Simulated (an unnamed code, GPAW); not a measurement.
**Cs/Ti(0001) in an electric field**

Wanted: the out-of-plane polarisability of Cs/Ti(0001).

Program: GPAW 26.7.0 and the unnamed code. Level of theory: unnamed-code plane waves; slab in vacuum with a dipole correction, relaxation; PAW set soft_1, in the first sound run; inputs show where later runs differ. Results are calculated unless marked as measured.

**1. Starting point**

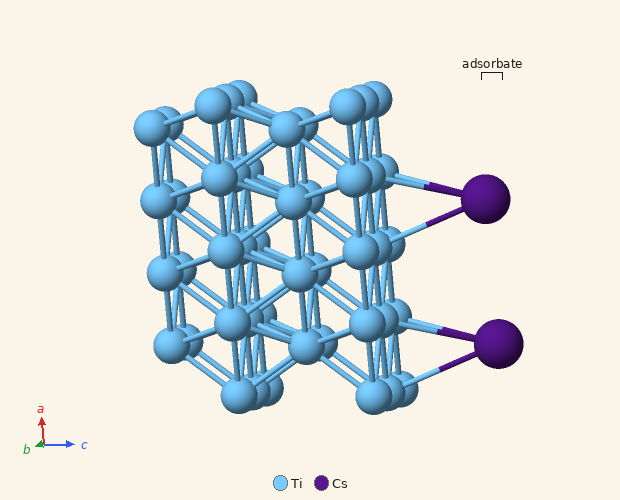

The cell as given, from the side, with the c axis across the page (titanium blue, caesium purple). 2×1×1 cells are drawn. Some periodic images of atoms are drawn too.

The cell holds 17 atoms: 16 Ti and 1 Cs. Cell: a = 5.900 Å, b = 5.900 Å, c = 28.912 Å, α = 90.0°, β = 90.0°, γ = 60.0°. Vacuum lies along c.

**2. Relaxation**

Forces are removed first; all later runs use this geometry. The lowest 12 atoms are held at bulk positions and keep their forces.

Input file input.yaml:

```yaml
crystal:
  lattice:
    - [5.9, 0.0, 0.0]
    - [2.95, 5.1095498823, 0.0]
    - [0.0, 0.0, 28.9119650788]
  atoms:
    - { symbol: Ti, position: [0.3333333334, 0.3333333334, 0.311289806] }
    - { symbol: Ti, position: [0.0, 0.0, 0.3923047074] }
    - { symbol: Ti, position: [0.3333333334, 0.3333333334, 0.4733196088] }
    - { symbol: Ti, position: [0.0, 0.0, 0.5543345102] }
    - { symbol: Ti, position: [0.3333333334, 0.8333333333, 0.311289806] }
    - { symbol: Ti, position: [0.0, 0.5, 0.3923047074] }
    - { symbol: Ti, position: [0.3333333334, 0.8333333333, 0.4733196088] }
    - { symbol: Ti, position: [0.0, 0.5, 0.5543345102] }
    - { symbol: Ti, position: [0.8333333334, 0.3333333334, 0.311289806] }
    - { symbol: Ti, position: [0.5, 0.0, 0.3923047074] }
    - { symbol: Ti, position: [0.8333333334, 0.3333333334, 0.4733196088] }
    - { symbol: Ti, position: [0.5, 0.0, 0.5543345102] }
    - { symbol: Ti, position: [0.8333333334, 0.8333333333, 0.311289806] }
    - { symbol: Ti, position: [0.5, 0.5, 0.3923047074] }
    - { symbol: Ti, position: [0.8333333334, 0.8333333333, 0.4733196088] }
    - { symbol: Ti, position: [0.5, 0.5, 0.5543345102] }
    - { symbol: Cs, position: [0.3333333333, 0.3333333333, 0.688710194] }
kpoints:
  mp_grid: { grid: [6, 6, 1] }
hamiltonian:
  xc: pbe
  pseudopotentials: { kind: paw, paw: { folder: soft_1 } }
scf:
  occupations: { method: fermi_dirac, width: 0.1 }
efield:
  axis: 3
  dipole_correction: true
  ramp_width: 0.05
relax:
  f_tol: 0.02
  max_steps: 60
  constraints: [{ sites: [0, 1, 2, 4, 5, 6, 8, 9, 10, 12, 13, 14] }]
output:
  write_potential: true
  write_density: true
  volumetric_format: npy
```

Command:

```
dft run input.yaml --threads 4 --pin off --max-ram 8192MiB --backend cpu --events-out ev --progress --plain --runs-dir out
```

Numbers of over 12 decimals in the logs are rounded to 6 here.

What it wrote:

```text
Engine: dft, aarch64-unknown-linux-gnu
Pseudopotentials: kind: paw
Pseudopotential: Ti, paw, valence charge 12, recommended cutoff 420 eV (normal), soft_1/Ti.paw
Pseudopotential: Cs, paw, valence charge 9, recommended cutoff 420 eV (normal), soft_1/Cs.paw
Functional definition: PBE
  parameter kappa = 0.804
  parameter beta = 0.066725
  exchange = pbe_x(kappa = kappa, mu = beta*pi^2/3)
  correlation = pbe_c(beta = beta)
Crystal: 17 atoms, lattice volume = 871.590 Å³
Basis set: ecut = 420 eV, 16825 PW (Γ), exchange–correlation on 80×80×400 points (8 copies of the dense FFT grid, shifted against one another)
Bands: 121, of which v1, the nominal top of the filled ones, is band 101 counted from 1 (100 counted from 0)
Symmetry: 6 space group operations
Space group: P3m1 (ITA 156), of the structure as read, at distance tolerance 9.6e-5 Å
k-points: 7 of 36 (time reversal used)
Non-local potential: Ti, projectors of the file, l = 0: 3, l = 1: 2, l = 2: 3, l = 3: 1
Non-local potential: Cs, projectors of the file, l = 0: 3, l = 1: 2, l = 2: 2, l = 3: 2
PAW form: soft (Blöchl's): semilocal exchange-correlation on the pseudo side does not see the compensation charge
PAW one-centre angular grid: Ti, 590 points (default); XC on 64 Gauss nodes
PAW one-centre angular grid: Cs, 194 points (default); XC on 64 Gauss nodes
Initial density: superposition of atomic densities (neutral atoms: chi_scale 0, normalization atom)
Initial wavefunctions: pseudopotential atomic-orbital guess
Functional: x = pbe(κ = 0.804, μ = 0.219515), c = pbe(β = 0.066725)
SCF iter   1: F=—  HF=-45675.499046 eV  |F-HF|=—  |Δ(HF+E_count)|=         —  Δρ=5.27e-2  dr2=3.45e2  ethr=3.10e-3  p=-0.000 e·Å  D=-2.23e-7 V/Å  ΔV_dip=0.00 eV  dr2_dipole=3.58e0  V_vac-E_F(+/−)=7.78/7.78 eV  ⟨swp⟩=9.7  Hψ=3748  notcnv=0
efield: sawtooth ramp at fractional position 0.9750 (placed from the atoms, in the widest stretch of the axis that holds none; the zero of the levels goes with the place), width 0.0500; the density the first Hamiltonian is built on has a dipole p = -0.000 e·Å; the dipole correction subtracts the counter field D = -2.23e-7 V/Å, which shifts the + side's vacuum level by +0.00 eV against the − side's; the planar-averaged density in the ramp window peaks in size at 1.3e-6 e/Å³
preconditioner: auto → LDOS  [metal: Δε(μ)=0.028 eV  Ē_g=2.908 eV  σ=0.100 eV  W_gap=0.07  n_scr=126 (ndim 8)  ℏωp=10.6 eV  f_vac=0.534  D(μ)=27.23/eV (n_scr^D=188)  β→1.0]
SCF iter   2: F=—  HF=-45791.189098 eV  |F-HF|=—  |Δ(HF+E_count)|=    1.16e2  Δρ=1.19e-1  dr2=1.33e4  ethr=3.10e-3  p=1.847 e·Å  D=3.83e-1 V/Å  ΔV_dip=-11.09 eV  dr2_dipole=1.37e4  V_vac-E_F(+/−)=-7.22/3.87 eV  ⟨swp⟩=37.9  Hψ=23545  notcnv=2  recentre
SCF iter   3: F=—  HF=-45671.569112 eV  |F-HF|=—  |Δ(HF+E_count)|=    1.20e2  Δρ=4.39e-2  dr2=2.62e2  ethr=3.10e-3  p=0.010 e·Å  D=1.98e-3 V/Å  ΔV_dip=-0.06 eV  dr2_dipole=4.07e0  V_vac-E_F(+/−)=7.56/7.60 eV  ⟨swp⟩=21.6  Hψ=9976  notcnv=1
SCF iter   4: F=—  HF=-45667.432876 eV  |F-HF|=—  |Δ(HF+E_count)|=    4.14e0  Δρ=3.43e-2  dr2=1.69e2  ethr=3.10e-3  p=-0.429 e·Å  D=-8.90e-2 V/Å  ΔV_dip=2.57 eV  dr2_dipole=5.39e0  V_vac-E_F(+/−)=9.33/6.76 eV  ⟨swp⟩=10.3  Hψ=2492  notcnv=0
SCF iter   5: F=—  HF=-45661.774310 eV  |F-HF|=—  |Δ(HF+E_count)|=    5.66e0  Δρ=8.40e-3  dr2=1.54e1  ethr=3.10e-3  p=-0.926 e·Å  D=-1.92e-1 V/Å  ΔV_dip=5.56 eV  dr2_dipole=1.23e1  V_vac-E_F(+/−)=11.01/5.47 eV  ⟨swp⟩=6.4  Hψ=2717  notcnv=0
SCF iter   6: F=—  HF=-45663.176933 eV  |F-HF|=—  |Δ(HF+E_count)|=    1.40e0  Δρ=9.12e-3  dr2=1.08e1  ethr=3.10e-3  p=-2.049 e·Å  D=-4.25e-1 V/Å  ΔV_dip=12.30 eV  dr2_dipole=1.33e1  V_vac-E_F(+/−)=16.15/3.97 eV  ⟨swp⟩=4.1  Hψ=1584  notcnv=0
SCF iter   7: F=—  HF=-45662.593028 eV  |F-HF|=—  |Δ(HF+E_count)|=   5.84e-1  Δρ=5.67e-3  dr2=6.77e0  ethr=3.10e-3  p=-1.775 e·Å  D=-3.68e-1 V/Å  ΔV_dip=10.65 eV  dr2_dipole=9.77e0  V_vac-E_F(+/−)=15.05/4.51 eV  ⟨swp⟩=2.0  Hψ=1134  notcnv=0
SCF iter   8: F=—  HF=-45662.134421 eV  |F-HF|=—  |Δ(HF+E_count)|=   4.59e-1  Δρ=3.55e-3  dr2=5.10e0  ethr=3.10e-3  p=-1.629 e·Å  D=-3.38e-1 V/Å  ΔV_dip=9.78 eV  dr2_dipole=5.26e0  V_vac-E_F(+/−)=14.43/4.77 eV  ⟨swp⟩=2.0  Hψ=1065  notcnv=0
SCF iter   9: F=—  HF=-45661.352946 eV  |F-HF|=—  |Δ(HF+E_count)|=   7.81e-1  Δρ=3.75e-3  dr2=3.89e0  ethr=2.54e-3  p=-1.317 e·Å  D=-2.73e-1 V/Å  ΔV_dip=7.90 eV  dr2_dipole=3.09e0  V_vac-E_F(+/−)=12.61/4.81 eV  ⟨swp⟩=1.6  Hψ=1012  notcnv=0
SCF iter  10: F=—  HF=-45660.668572 eV  |F-HF|=—  |Δ(HF+E_count)|=   6.84e-1  Δρ=5.07e-3  dr2=5.26e0  ethr=1.93e-3  p=-0.958 e·Å  D=-1.99e-1 V/Å  ΔV_dip=5.75 eV  dr2_dipole=9.99e-1  V_vac-E_F(+/−)=10.58/4.92 eV  ⟨swp⟩=2.0  Hψ=1102  notcnv=0
SCF iter  11: F=—  HF=-45659.614035 eV  |F-HF|=—  |Δ(HF+E_count)|=    1.05e0  Δρ=7.65e-3  dr2=6.07e0  ethr=1.93e-3  p=-0.214 e·Å  D=-4.45e-2 V/Å  ΔV_dip=1.29 eV  dr2_dipole=8.16e-2  V_vac-E_F(+/−)=6.06/4.84 eV  ⟨swp⟩=5.4  Hψ=1470  notcnv=0
SCF iter  12: F=—  HF=-45659.437338 eV  |F-HF|=—  |Δ(HF+E_count)|=   1.77e-1  Δρ=5.97e-3  dr2=4.65e0  ethr=1.93e-3  p=0.443 e·Å  D=9.19e-2 V/Å  ΔV_dip=-2.66 eV  dr2_dipole=3.14e0  V_vac-E_F(+/−)=2.10/4.76 eV  ⟨swp⟩=5.7  Hψ=2209  notcnv=0
SCF iter  13: F=—  HF=-45659.844896 eV  |F-HF|=—  |Δ(HF+E_count)|=   4.08e-1  Δρ=3.39e-3  dr2=1.89e0  ethr=1.93e-3  p=-0.360 e·Å  D=-7.48e-2 V/Å  ΔV_dip=2.16 eV  dr2_dipole=1.82e0  V_vac-E_F(+/−)=6.94/4.81 eV  ⟨swp⟩=4.1  Hψ=1560  notcnv=0
SCF iter  14: F=—  HF=-45659.233382 eV  |F-HF|=—  |Δ(HF+E_count)|=   6.12e-1  Δρ=2.25e-3  dr2=4.52e-1  ethr=9.39e-4  p=0.388 e·Å  D=8.06e-2 V/Å  ΔV_dip=-2.33 eV  dr2_dipole=1.87e-1  V_vac-E_F(+/−)=2.36/4.70 eV  ⟨swp⟩=6.7  Hψ=2280  notcnv=0
SCF iter  15: F=—  HF=-45659.392666 eV  |F-HF|=—  |Δ(HF+E_count)|=   1.59e-1  Δρ=3.26e-3  dr2=5.64e0  ethr=2.25e-4  p=0.558 e·Å  D=1.16e-1 V/Å  ΔV_dip=-3.35 eV  dr2_dipole=4.86e0  V_vac-E_F(+/−)=1.29/4.64 eV  ⟨swp⟩=8.1  Hψ=2154  notcnv=0  recentre
SCF iter  16: F=—  HF=-45659.280624 eV  |F-HF|=—  |Δ(HF+E_count)|=   1.12e-1  Δρ=1.03e-3  dr2=2.89e-1  ethr=2.25e-4  p=0.182 e·Å  D=3.77e-2 V/Å  ΔV_dip=-1.09 eV  dr2_dipole=3.17e-1  V_vac-E_F(+/−)=3.45/4.55 eV  ⟨swp⟩=10.0  Hψ=2078  notcnv=0
SCF iter  17: F=—  HF=-45659.243848 eV  |F-HF|=—  |Δ(HF+E_count)|=   3.68e-2  Δρ=8.54e-4  dr2=1.65e-1  ethr=1.44e-4  p=0.268 e·Å  D=5.56e-2 V/Å  ΔV_dip=-1.61 eV  dr2_dipole=1.90e-1  V_vac-E_F(+/−)=2.88/4.50 eV  ⟨swp⟩=3.9  Hψ=1266  notcnv=0
[...]
relax step   3: F+E_penalty+E_count = -45659.43735860 eV  Δ(F+E_penalty+E_count) = -3.530e-2 eV  max|allowed force component| = 3.137e-1 eV/Å  Δτ_max = 0.0960 Å  (5 SCF iters, dr2 threshold 9.15e-6 eV, accepted)
[...]
relax step   4: F+E_penalty+E_count = -45659.48216354 eV  Δ(F+E_penalty+E_count) = -4.480e-2 eV  max|allowed force component| = 9.860e-2 eV/Å  Δτ_max = 0.1951 Å  (5 SCF iters, dr2 threshold 6.61e-5 eV, accepted)
[...]
relax step   5: F+E_penalty+E_count = -45659.48550799 eV  Δ(F+E_penalty+E_count) = -3.344e-3 eV  max|allowed force component| = 4.246e-2 eV/Å  Δτ_max = 0.1039 Å  (6 SCF iters, dr2 threshold 9.61e-7 eV, accepted)
SCF iter   1: F=—  HF=-45659.486325 eV  |F-HF|=—  |Δ(HF+E_count)|=         —  Δρ=3.54e-4  dr2=2.21e-2  ethr=8.05e-5  p=0.469 e·Å  D=9.74e-2 V/Å  ΔV_dip=-2.81 eV  dr2_dipole=9.10e-3  V_vac-E_F(+/−)=1.60/4.41 eV  ⟨swp⟩=2.0  Hψ=1241  notcnv=0
efield: sawtooth ramp at fractional position 0.9750 (handed on by an earlier solve), width 0.0500; the density the first Hamiltonian is built on has a dipole p = 0.469 e·Å; the dipole correction subtracts the counter field D = 9.74e-2 V/Å, which shifts the + side's vacuum level by -2.81 eV against the − side's; the planar-averaged density in the ramp window peaks in size at 3.3e-6 e/Å³
preconditioner: auto → LDOS  [metal: Δε(μ)=0.031 eV  Ē_g=2.859 eV  σ=0.100 eV  W_gap=0.08  n_scr=126 (ndim 8)  ℏωp=10.6 eV  f_vac=0.554  D(μ)=31.02/eV (n_scr^D=256)  β→1.0]
SCF iter   2: F=—  HF=-45659.486296 eV  |F-HF|=—  |Δ(HF+E_count)|=   2.88e-5  Δρ=9.03e-5  dr2=3.23e-4  ethr=1.10e-5  p=0.470 e·Å  D=9.77e-2 V/Å  ΔV_dip=-2.82 eV  dr2_dipole=1.01e-4  V_vac-E_F(+/−)=1.59/4.42 eV  ⟨swp⟩=1.0  Hψ=980  notcnv=0
SCF iter   3: F=—  HF=-45659.486296 eV  |F-HF|=—  |Δ(HF+E_count)|=   7.33e-8  Δρ=3.80e-5  dr2=4.22e-5  ethr=1.61e-7  p=0.469 e·Å  D=9.74e-2 V/Å  ΔV_dip=-2.82 eV  dr2_dipole=1.50e-6  V_vac-E_F(+/−)=1.60/4.42 eV  ⟨swp⟩=2.6  Hψ=1356  notcnv=0
SCF iter   4: F=—  HF=-45659.486105 eV  |F-HF|=—  |Δ(HF+E_count)|=   1.91e-4  Δρ=1.36e-5  dr2=4.57e-6  ethr=2.10e-8  p=0.469 e·Å  D=9.74e-2 V/Å  ΔV_dip=-2.81 eV  dr2_dipole=3.07e-8  V_vac-E_F(+/−)=1.60/4.42 eV  ⟨swp⟩=2.4  Hψ=1356  notcnv=0
SCF iter   5: F=—  HF=-45659.486105 eV  |F-HF|=—  |Δ(HF+E_count)|=   2.95e-7  Δρ=4.81e-6  dr2=4.92e-7  ethr=2.27e-9  p=0.469 e·Å  D=9.73e-2 V/Å  ΔV_dip=-2.81 eV  dr2_dipole=7.13e-8  V_vac-E_F(+/−)=1.60/4.42 eV  ⟨swp⟩=2.6  Hψ=1508  notcnv=0
SCF iter   6: F=-45659.486105 eV  HF=-45659.486105 eV  |F-HF|=6.75e-8  |Δ(HF+E_count)|=   1.17e-7  Δρ=1.67e-6  dr2=9.69e-8  ethr=4.98e-11  p=0.469 e·Å  D=9.74e-2 V/Å  ΔV_dip=-2.81 eV  dr2_dipole=3.65e-8  V_vac-E_F(+/−)=1.60/4.42 eV  ⟨swp⟩=12.1  Hψ=6702  notcnv=0
SCF 6 converged in 6 iterations: F = -45659.486105 eV  dr2 = 9.69e-8
relax step   6: F+E_penalty+E_count = -45659.48610488 eV  Δ(F+E_penalty+E_count) = -5.969e-4 eV  max|allowed force component| = 7.256e-3 eV/Å  Δτ_max = 0.0322 Å  (6 SCF iters, accepted)
NSCF: frozen V_eff on 7 k-points
the band table was solved once a step of the walk had ended and its energy, with any forces and stress, was formed, with the checks that follow a solve (4045 applications of the Hamiltonian). They found nothing against the state; the energy, forces and stress were not computed again (output.eigenvalues in the input reference)
WARN: The output density's exchange-correlation potential varies sharply where the density is thin. Do not read a vacuum level from v_tot or v_xc, or from such a field of the output density. On a cell that repeats whose density bears no net charge and no dipole along the vacuum's axis use v_es (v_loc + v_h of the components); under efield.dipole_correction with no amplitude use v_es + v_field, which holds any externa [...]
SCF converged after 6 iterations
Free energy (F): -45659.486105 eV
Harris-Foulkes:  -45659.486105 eV  (|F-HF|=6.75e-8)
Internal energy: -45658.483015 eV  (E = F + TS)
E sigma→0 (E₀):  -45658.984560 eV
Entropy (-TS):   -1.003090 eV (-59.005 meV/atom)
Fermi energy:    2.888821 eV
Dipole field:    D = 0.097478 V/Å  (p = 0.469522 e·Å, saw-weighted, corrected)
Work function:   Φ+ = 1.6001 eV   Φ− = 4.4184 eV
Levels:          The Fermi level and band energies are counted from a zero that moves with the ramp; work functions are not
--- Per-component energies (eV) ---
  E_band       = -4608.911031
  E_kinetic    = 4630.145401
  E_local      = -266476.557217  (includes V_loc(G=0)·N_el)
  E_nonlocal   = 992.939136
  E_hartree    = 130726.418650
  E_xc         = -2027.435573
  E_vxc        = -2450.392422  (∫ρ·V_xc dr)
  E_paw        = -21735.514329  (= ΣΔE_a)
  E_vpaw       = -2790.473377  (= ΣTr[D̂ρ^β])
  E_aug_tail   = -0.001293  (compensation charges beyond the density's cutoff)
  E_efield     = 0.022884  (sawtooth field / dipole correction)
  E_vefield    = 32.770464  (∫n·V_field dr)
  E_ewald      = 108231.499327
  E_smearing   = -1.003090  (= −TS)
  E_closure    = -0.000000  (closes the sum)
  Σ components = -45659.486105   (vs F -45659.486105, Δ=0.00e0)
--- Forces (eV/Å), atoms counted from 1 ---
  atom   1  Ti     0.00000000    -0.00000000     0.55536459
  atom   2  Ti    -0.00000000     0.00000000    -0.68727622
  atom   3  Ti     0.00000000    -0.00000000     0.00914116
  atom   4  Ti    -0.00000000     0.00000000    -0.00725564
  atom   5  Ti     0.00091297    -0.00052711     0.55215191
  atom   6  Ti    -0.00945427     0.00545843    -0.70903156
  atom   7  Ti    -0.06037314     0.03485645     0.19899539
  atom   8  Ti     0.00021865    -0.00012624     0.00327880
  atom   9  Ti     0.00000000     0.00105421     0.55215191
  atom  10  Ti    -0.00000000    -0.01091685    -0.70903156
  atom  11  Ti     0.00000000    -0.06971290     0.19899539
  atom  12  Ti    -0.00000000     0.00025248     0.00327880
  atom  13  Ti    -0.00091297    -0.00052711     0.55215191
  atom  14  Ti     0.00945427     0.00545843    -0.70903156
  atom  15  Ti     0.06037314     0.03485645     0.19899539
  atom  16  Ti    -0.00021865    -0.00012624     0.00327880
  atom  17  Cs    -0.00000000     0.00000000    -0.00625659
  max |Σ_I F_I| component: 9.91e-5 eV/Å
--- Band table (eV; the first three rows and the last of 7) ---
  k-point 0: bands = [... 97 lower, 2.9690, 3.1954, 3.3162, 3.3238, 3.3287, 3.3287, 3.5311, 3.5522, ... 16 higher]
  k-point 1: bands = [... 97 lower, 2.9497, 3.0511, 3.1751, 3.1834, 3.1868, 3.2420, 3.3605, 3.4349, ... 16 higher]
  k-point 2: bands = [... 97 lower, 2.7660, 2.7902, 2.8952, 2.9018, 2.9522, 2.9823, 3.1390, 3.1479, ... 16 higher]
  k-point 6: bands = [... 97 lower, 2.4817, 2.4837, 2.5829, 2.5829, 2.5951, 2.8328, 2.8583, 2.9690, ... 16 higher]
--- Relaxed structure (6 steps of the walk, 6 accepted, 0 SCFs on fresh bases) ---
  F+E_penalty+E_count = -45659.48610488 eV   max|allowed force component| = 7.256e-3 eV/Å
  atoms:
    - { symbol: Ti, position: [0.333333, 0.333333, 0.311290] }
    - { symbol: Ti, position: [2.7275375343293297e-17, 4.353815782718623e-17, 0.392305] }
    - { symbol: Ti, position: [0.333333, 0.333333, 0.473320] }
    - { symbol: Ti, position: [2.6640934118709207e-17, 4.353815782718623e-17, 0.550836] }
    - { symbol: Ti, position: [0.333333, 0.833333, 0.311290] }
    - { symbol: Ti, position: [5.551115123125783e-17, 0.500000, 0.392305] }
    - { symbol: Ti, position: [0.333333, 0.833333, 0.473320] }
    - { symbol: Ti, position: [0.00169272, 0.499154, 0.548933] }
    - { symbol: Ti, position: [0.833333, 0.333333, 0.311290] }
    - { symbol: Ti, position: [0.5, 4.353815782718623e-17, 0.392305] }
    - { symbol: Ti, position: [0.833333, 0.333333, 0.473320] }
    - { symbol: Ti, position: [0.499154, 0.00169272, 0.548933] }
    - { symbol: Ti, position: [0.833333, 0.833333, 0.311290] }
    - { symbol: Ti, position: [0.5, 0.500000, 0.392305] }
    - { symbol: Ti, position: [0.833333, 0.833333, 0.473320] }
    - { symbol: Ti, position: [0.499154, 0.499154, 0.548933] }
    - { symbol: Cs, position: [0.333333, 0.333333, 0.669429] }
```

Wall time 3.2 min (4 threads of Arm Neoverse V1, shared host); peak memory 2.4 GiB; 13 min of CPU time.

Step by step:

```csv
step,energy less that of the first step (eV),largest force component (eV/Å)
1,0.0000,0.4370
2,-0.1794,0.3827
3,-0.2147,0.3137
4,-0.2595,0.0986
5,-0.2628,0.0425
6,-0.2634,0.0073
```

The run keeps the 6 symmetry operations that it works with, so distortions that break them were not tested.

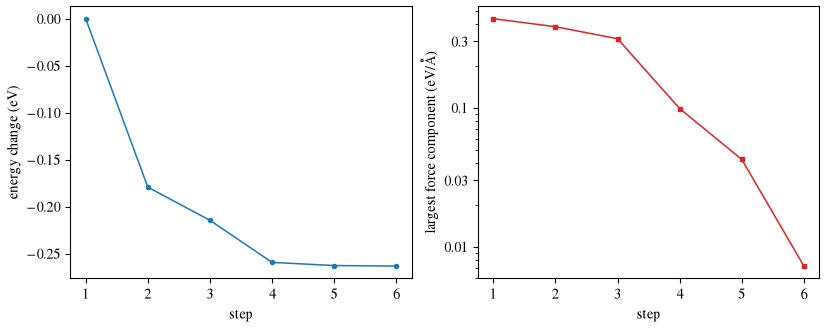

Energy and largest force along the relaxation.

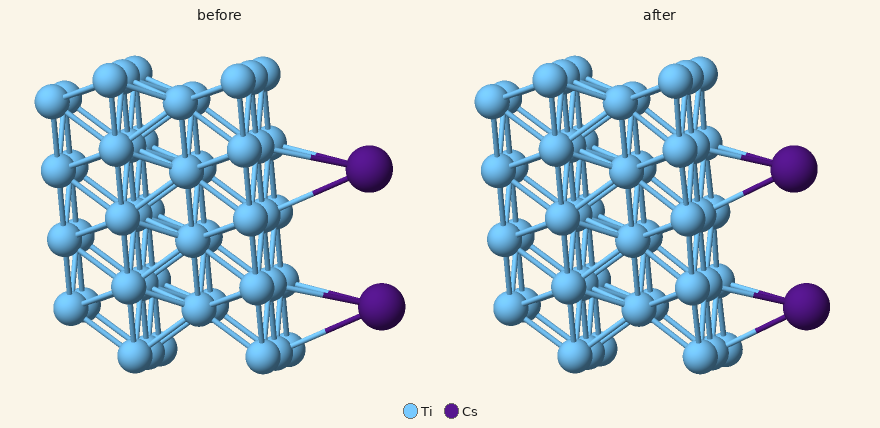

Before and after, at one scale.

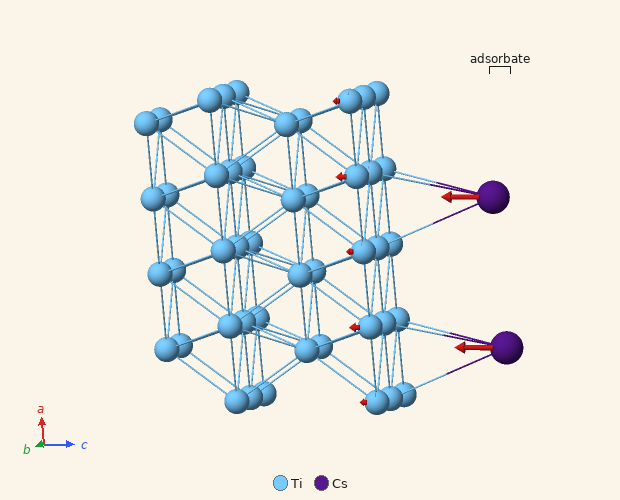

Displacements in the relaxation, exaggerated; the longest in the cell stands for 0.56 Å. 2×1×1 cells are drawn. Some periodic images of atoms are drawn too.

The atoms that moved most (Å):

```csv
atom,dx,dy,dz,length
Cs17,0.000,0.000,-0.557,0.557
Ti8,0.007,-0.004,-0.156,0.156
Ti12,0.000,0.009,-0.156,0.156
Ti16,-0.007,-0.004,-0.156,0.156
Ti4,0.000,0.000,-0.101,0.101
```

Numbers from this step:

```yaml
free_energy: -45659.4861 eV
smearing_term_ts: 1.003 eV
symmetry_operations: 6
upper_work_function: 1.600 eV
lower_work_function: 4.418 eV
dipole_along_the_normal: 0.4695 e·Å
dipole_field: 0.09748 V/Å
vacuum_level_above: 4.489 eV
vacuum_level_below: 7.307 eV
```

(Continued in part 2 of 3.)

[Logs are printed without paths, hosts, clocks, repeated set-up lines and the standing remarks that a program may print on its own settings, such as how far it seeks lower states.]

[Hosts, paths, dates, database ids (printed as entryN), source tags and the programs' standing remarks are cut or masked in the printed files.]
